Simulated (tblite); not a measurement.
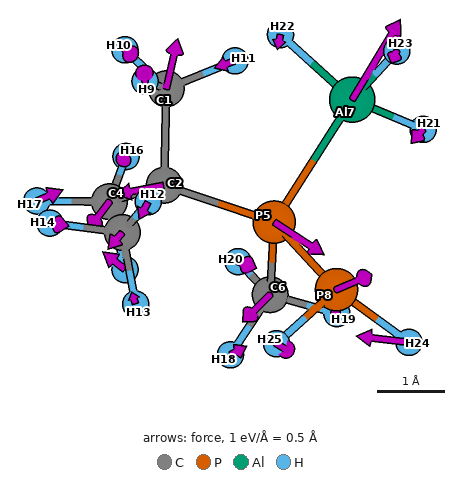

Starting geometry of C5H17AlP2 with the computed forces as purple arrows. A ball-and-stick model, seen at a tilt.

Method: tblite 0.8.0, GFN2-xTB geometry optimisation, gas phase. 

Question: Is this structure relaxed? If not, where do the atoms go?

Answer: It isn't relaxed: the largest force vector, on the Al atom, is 3.13 eV/Å. The final displacements have little in common with the starting forces (cosine between the two patterns 0.26). The atom that moves furthest after the best rigid fit is an H atom (2.58 Å). Largest moves by element: H 2.58 Å, C 0.70 Å, Al 0.42 Å, P 0.39 Å. Near-neighbour distances that change, for instance: Al–H 2.315 → 3.971 Å, Al–P 2.302 → 2.488 Å, H–P 1.476 → 1.395 Å, C–P 1.798 → 1.873 Å. Bond angles that change, for instance: P–P–H 113.3° → 90.8°, H–P–H 111.7° → 91.7°, C–P–Al 105.6° → 125.2°. Among other motions, groups turn about C–C by about 70°, C–C by about 25°, C–C by about 20°. The energy falls by 218.0 kJ/mol in 191 geometry steps. Cost: 4 s on 1 thread of Arm Neoverse N1 (shared host).
